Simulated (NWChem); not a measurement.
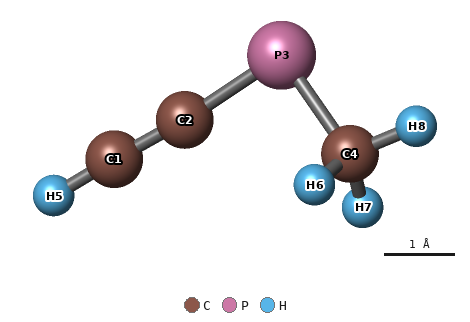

Fig. 1: The structure as given in the input (ball-and-stick view, seen at a tilt; atoms are numbered from 1 in the order of the input).

## C3H4P (charge −1): energy and gradient calculation (part 1 of 4)

- system: C3H4P, charge −1, SMILES C#C[P-]C
- method: B3LYP/6-31G*, RKS (NWChem 7.3.0)

The geometry comes from this level: GFN2-xTB.

## Log
```
Northwest Computational Chemistry Package (NWChem) 7.3.0
             --------------------------------------------------------

           Job information
           ---------------

    nwchem branch   = 7.3.0
    use scalapack   = T
    input           = c3h4p.nw
    prefix          = c3h4p.
    data base       = ./c3h4p.db
    status          = startup
    nproc           =        1

           Memory information
           ------------------

    heap     =     72089596 doubles =      550.0 Mbytes
    stack    =     72089601 doubles =      550.0 Mbytes
    global   =    144179200 doubles =     1100.0 Mbytes (distinct from heap & stack)
    total    =    288358397 doubles =     2200.0 Mbytes
    verify   = yes
    hardfail = no

           Directory information
           ---------------------

  0 permanent = .
  0 scratch   = .

                                NWChem Input Module
                                -------------------

                                       C3H4P
                                       -----

 Scaling coordinates for geometry "geometry" by  1.889725989
 (inverse scale =  0.529177249)

                             Geometry "geometry" -> ""
                             -------------------------

 Output coordinates in angstroms (scale by  1.889725989 to convert to a.u.)

  No.       Tag          Charge          X              Y              Z
 ---- ---------------- ---------- -------------- -------------- --------------
    1 C                    6.0000     2.25029000     0.10510000     0.37452000
    2 C                    6.0000     1.15702000    -0.41489000     0.40833000
    3 P                   15.0000    -0.34337000    -1.27486000     0.51724000
    4 C                    6.0000    -1.39537000     0.05653000    -0.29015000
    5 H                    1.0000     3.18392000     0.59154000     0.33631000
    6 H                    1.0000    -1.36052000     0.98751000     0.28057000
    7 H                    1.0000    -1.06714000     0.25386000    -1.31376000
    8 H                    1.0000    -2.42482000    -0.30478000    -0.31306000

      Atomic Mass
      -----------

      C                 12.000000
      P                 30.973760
      H                  1.007825

 Effective nuclear repulsion energy (a.u.)     129.0663141796

            Nuclear Dipole moment (a.u.)
            ----------------------------
        X                 Y               Z
 ---------------- ---------------- ----------------
     9.9258424468   -36.1208461553    18.3395261575

            XYZ format geometry
            -------------------
     8
 geometry
 C                     2.25029000     0.10510000     0.37452000
 C                     1.15702000    -0.41489000     0.40833000
 P                    -0.34337000    -1.27486000     0.51724000
 C                    -1.39537000     0.05653000    -0.29015000
 H                     3.18392000     0.59154000     0.33631000
 H                    -1.36052000     0.98751000     0.28057000
 H                    -1.06714000     0.25386000    -1.31376000
 H                    -2.42482000    -0.30478000    -0.31306000

 ==============================================================================
                                internuclear distances
 ------------------------------------------------------------------------------
       center one      |      center two      | atomic units |  angstroms
 ------------------------------------------------------------------------------
    2 C                |   1 C                |     2.28865  |     1.21110
    3 P                |   2 C                |     3.27451  |     1.73280
    4 C                |   3 P                |     3.55107  |     1.87914
    5 H                |   1 C                |     1.99072  |     1.05345
    6 H                |   4 C                |     2.06462  |     1.09255
    7 H                |   4 C                |     2.06530  |     1.09291
    8 H                |   4 C                |     2.06217  |     1.09125
 ------------------------------------------------------------------------------
                         number of included internuclear distances:          7
 ==============================================================================

 ==============================================================================
                                 internuclear angles
 ------------------------------------------------------------------------------
        center 1       |       center 2       |       center 3       |  degrees
 ------------------------------------------------------------------------------
    2 C                |   1 C                |   5 H                |   177.86
    1 C                |   2 C                |   3 P                |   175.19
    2 C                |   3 P                |   4 C                |    96.09
    3 P                |   4 C                |   6 H                |   111.19
    3 P                |   4 C                |   7 H                |   111.24
    3 P                |   4 C                |   8 H                |   107.61
    6 H                |   4 C                |   7 H                |   109.02
    6 H                |   4 C                |   8 H                |   108.86
    7 H                |   4 C                |   8 H                |   108.87
 ------------------------------------------------------------------------------
                            number of included internuclear angles:          9
 ==============================================================================

 Summary of "ao basis" -> "" (spherical)
 ------------------------------------------------------------------------------
       Tag                 Description            Shells   Functions and Types
 ---------------- ------------------------------  ------  ---------------------
 *                           6-31G*                   on all atoms

                                 NWChem DFT Module
                                 -----------------

                                       C3H4P

                      Basis "ao basis" -> "ao basis" (spherical)
                      -----
  [basis functions not shown]

 Summary of "ao basis" -> "ao basis" (spherical)
 ------------------------------------------------------------------------------
       Tag                 Description            Shells   Functions and Types
 ---------------- ------------------------------  ------  ---------------------
 C                           6-31G*                  6       14   3s2p1d
 P                           6-31G*                  8       18   4s3p1d
 H                           6-31G*                  2        2   2s

 Summary of "ao basis" -> "ao basis" (spherical)
 ------------------------------------------------------------------------------
       Tag                 Description            Shells   Functions and Types
 ---------------- ------------------------------  ------  ---------------------
 C                           6-31G*                  6       14   3s2p1d
 P                           6-31G*                  8       18   4s3p1d
 H                           6-31G*                  2        2   2s

  Caching 1-el integrals
  itol2e modified to match energy
  convergence criterion.
  tol_rho modified to match energy
  convergence criterion.

            General Information
            -------------------
          SCF calculation type: DFT
          Wavefunction type:  closed shell.
          No. of atoms     :     8
          No. of electrons :    38
           Alpha electrons :    19
            Beta electrons :    19
          Charge           :    -1
          Spin multiplicity:     1
          Use of symmetry is: off; symmetry adaption is: off
          Maximum number of iterations: 100
          AO basis - number of functions:    68
                     number of shells:    34
          Convergence on energy requested:  1.00D-08
          Convergence on density requested:  1.00D-05
          Convergence on gradient requested:  5.00D-04

              XC Information
              --------------
                         B3LYP Method XC Potential
                     Hartree-Fock (Exact) Exchange  0.200
                        Slater Exchange Functional  0.800 local
                    Becke 1988 Exchange Functional  0.720 non-local
              Lee-Yang-Parr Correlation Functional  0.810
                  VWN I RPA Correlation Functional  0.190 local

             Grid Information
             ----------------
          Grid used for XC integration:  xfine
          Radial quadrature: Mura-Knowles
          Angular quadrature: Lebedev.
          Tag              B.-S. Rad. Rad. Pts. Rad. Cut. Ang. Pts.
          ---              ---------- --------- --------- ---------
          C                   0.70      100          12.0      1454
          P                   1.00      125          11.0      1454
          H                   0.35      100          13.0      1202
          Grid pruning is: on
          Number of quadrature shells:   825
          Spatial weights used:  Erf1

          Convergence Information
          -----------------------
          Convergence aids based upon iterative change in
          total energy or number of iterations.
          Levelshifting, if invoked, occurs when the
          HOMO/LUMO gap drops below (HL_TOL):  1.00D-02
          DIIS, if invoked, will attempt to extrapolate
          using up to (NFOCK): 10 stored Fock matrices.

                    Damping( 0%)  Levelshifting(0.5)       DIIS
                  --------------- ------------------- ---------------
          dE  on:    start            ASAP                start
          dE off:    2 iters        100 iters           100 iters

      Screening Tolerance Information
      -------------------------------
          Density screening/tol_rho:  1.00D-11
          AO Gaussian exp screening on grid/accAOfunc:  18
          CD Gaussian exp screening on grid/accCDfunc:  20
          XC Gaussian exp screening on grid/accXCfunc:  20
          Schwarz screening/accCoul:  1.00D-09

      Superposition of Atomic Density Guess
      -------------------------------------

 Sum of atomic energies:        -455.60381938

 Renormalizing density from      37.00 to     38

      Non-variational initial energy
      ------------------------------

 Total energy =    -465.119922
 1-e energy   =    -904.533449
 2-e energy   =     310.347214
 HOMO         =       0.131376
 LUMO         =       0.307873

   Time after variat. SCF:      0.3

     ---------------------------------------------
      Total Density - Mulliken Population Analysis
     ---------------------------------------------

    Atom       Charge   Shell Charges
 -----------   ------   -------------------------------------------------------
    1 C    6     6.68   2.00  0.71  1.94  0.64  1.37  0.02
    2 C    6     5.95   2.00  0.70  1.62  0.68  0.92  0.04
    3 P   15    15.28   2.00  2.00  5.95  0.99  1.84  0.72  1.72  0.05
    4 C    6     6.58   2.00  0.67  1.80  0.72  1.37  0.03
    5 H    1     0.86   0.46  0.40
    6 H    1     0.88   0.48  0.40
    7 H    1     0.88   0.48  0.40
    8 H    1     0.90   0.48  0.41
   Time prior to 1st pass:      0.3

 Grid_pts file          = ./c3h4p.gridpts.0
 Record size in doubles =  12289        No. of grid_pts per rec  =   3070
 Max. records in memory =    431        Max. recs in file   = *********

 Grid integrated density:      38.000000599512
 Requested integration accuracy:   0.10E-07

           Memory utilization after 1st SCF pass:
           Heap Space remaining (MW):       33.23            33234796
          Stack Space remaining (MW):       72.09            72089036

   convergence    iter        energy       DeltaE   RMS-Dens  Diis-err    time
 ---------------- ----- ----------------- --------- --------- ---------  ------
 d= 0,ls=0.0,diis     1   -457.8836790339 -5.87D+02  2.41D-02  7.42D-01     2.6
 Grid integrated density:      38.000000684926
 Requested integration accuracy:   0.10E-07
 d= 0,ls=0.0,diis     2   -457.8105271279  7.32D-02  1.43D-02  1.33D+00     4.4
 Grid integrated density:      38.000000617379
 Requested integration accuracy:   0.10E-07
 d= 0,ls=0.0,diis     3   -457.9705295705 -1.60D-01  5.13D-03  2.18D-01     6.3
 Grid integrated density:      38.000000599938
 Requested integration accuracy:   0.10E-07
 d= 0,ls=0.0,diis     4   -457.9980439517 -2.75D-02  1.12D-03  1.01D-02     8.3
 d= 0,ls=0.0,diis     5   -457.9991977633 -1.15D-03  4.97D-04  1.26D-03    10.4
  Resetting Diis
 d= 0,ls=0.0,diis     6   -457.9993716481 -1.74D-04  1.15D-04  3.94D-05    12.6
 d= 0,ls=0.0,diis     7   -457.9993774903 -5.84D-06  7.75D-05  4.51D-06    14.8
 d= 0,ls=0.0,diis     8   -457.9993765898  9.01D-07  4.74D-05  9.67D-06    17.0
 d= 0,ls=0.0,diis     9   -457.9993782430 -1.65D-06  2.93D-06  4.60D-08    19.1
 d= 0,ls=0.0,diis    10   -457.9993782488 -5.76D-09  1.02D-06  7.06D-09    21.3

         Total DFT energy =     -457.999378248809
      One electron energy =     -892.701069204658
           Coulomb energy =      346.902285545619
    Exchange-Corr. energy =      -41.266908769338
 Nuclear repulsion energy =      129.066314179569

 Numeric. integr. density =       37.999999996397

     Total iterative time =     21.0s

                       DFT Final Molecular Orbital Analysis
                       ------------------------------------

 Vector    1  Occ=2.000000D+00  E=-7.680228D+01
              MO Center= -3.4D-01, -1.3D+00,  5.2D-01, r^2= 4.1D-03
   Bfn.  Coefficient  Atom+Function         Bfn.  Coefficient  Atom+Function
  ----- ------------  ---------------      ----- ------------  ---------------
    29      0.996749  3 P  s

 Vector    2  Occ=2.000000D+00  E=-9.984150D+00
              MO Center= -1.4D+00,  5.7D-02, -2.9D-01, r^2= 2.8D-02
   Bfn.  Coefficient  Atom+Function         Bfn.  Coefficient  Atom+Function
  ----- ------------  ---------------      ----- ------------  ---------------
    47      0.995285  4 C  s                 48      0.036577  4 C  s
    52     -0.028617  4 C  s

 Vector    3  Occ=2.000000D+00  E=-9.964856D+00
              MO Center=  1.2D+00, -4.1D-01,  4.1D-01, r^2= 3.5D-02
   Bfn.  Coefficient  Atom+Function         Bfn.  Coefficient  Atom+Function
  ----- ------------  ---------------      ----- ------------  ---------------
    15      0.992710  2 C  s                  1      0.067513  1 C  s
    16      0.035733  2 C  s                 20     -0.025868  2 C  s

 Vector    4  Occ=2.000000D+00  E=-9.948900D+00
              MO Center=  2.2D+00,  1.0D-01,  3.7D-01, r^2= 3.5D-02
   Bfn.  Coefficient  Atom+Function         Bfn.  Coefficient  Atom+Function
  ----- ------------  ---------------      ----- ------------  ---------------
     1      0.992667  1 C  s                 15     -0.068632  2 C  s
     2      0.035274  1 C  s                  6     -0.031166  1 C  s

 Vector    5  Occ=2.000000D+00  E=-6.285130D+00
              MO Center= -3.4D-01, -1.3D+00,  5.2D-01, r^2= 9.0D-02
   Bfn.  Coefficient  Atom+Function         Bfn.  Coefficient  Atom+Function
  ----- ------------  ---------------      ----- ------------  ---------------
    30      1.027800  3 P  s                 29     -0.275141  3 P  s
    34      0.036053  3 P  s                  6     -0.033026  1 C  s
    20      0.028878  2 C  s                 21      0.025921  2 C  px

 Vector    6  Occ=2.000000D+00  E=-4.448959D+00
              MO Center= -3.4D-01, -1.3D+00,  5.2D-01, r^2= 8.3D-02
   Bfn.  Coefficient  Atom+Function         Bfn.  Coefficient  Atom+Function
  ----- ------------  ---------------      ----- ------------  ---------------
    31      0.954996  3 P  px                33      0.235989  3 P  pz
    32     -0.120577  3 P  py                35      0.032966  3 P  px
     6     -0.029095  1 C  s                 21      0.025129  2 C  px

 Vector    7  Occ=2.000000D+00  E=-4.445619D+00
              MO Center= -3.4D-01, -1.3D+00,  5.2D-01, r^2= 8.3D-02
   Bfn.  Coefficient  Atom+Function         Bfn.  Coefficient  Atom+Function
  ----- ------------  ---------------      ----- ------------  ---------------
    32      0.896369  3 P  py                33     -0.371124  3 P  pz
    31      0.204338  3 P  px                36      0.028166  3 P  py

 Vector    8  Occ=2.000000D+00  E=-4.441238D+00
              MO Center= -3.4D-01, -1.3D+00,  5.2D-01, r^2= 8.3D-02
   Bfn.  Coefficient  Atom+Function         Bfn.  Coefficient  Atom+Function
  ----- ------------  ---------------      ----- ------------  ---------------
    33      0.889270  3 P  pz                32      0.406576  3 P  py
    31     -0.168416  3 P  px

 Vector    9  Occ=2.000000D+00  E=-5.374036D-01
              MO Center=  6.3D-01, -1.9D-01,  2.1D-01, r^2= 2.9D+00
   Bfn.  Coefficient  Atom+Function         Bfn.  Coefficient  Atom+Function
  ----- ------------  ---------------      ----- ------------  ---------------
    16      0.265044  2 C  s                 20      0.236312  2 C  s
     2      0.231280  1 C  s                 34      0.203846  3 P  s
    48      0.196841  4 C  s                 52      0.181279  4 C  s
     6      0.161235  1 C  s                 15     -0.146209  2 C  s
     1     -0.129231  1 C  s                 30     -0.111377  3 P  s
```

The NWChem run behind this (8 atoms in its input) took 26 s of wall time on one thread of Intel Xeon Platinum 8488C (Sapphire Rapids). Command: `nwchem c3h4p.nw > c3h4p.out`. The host was shared with other jobs.
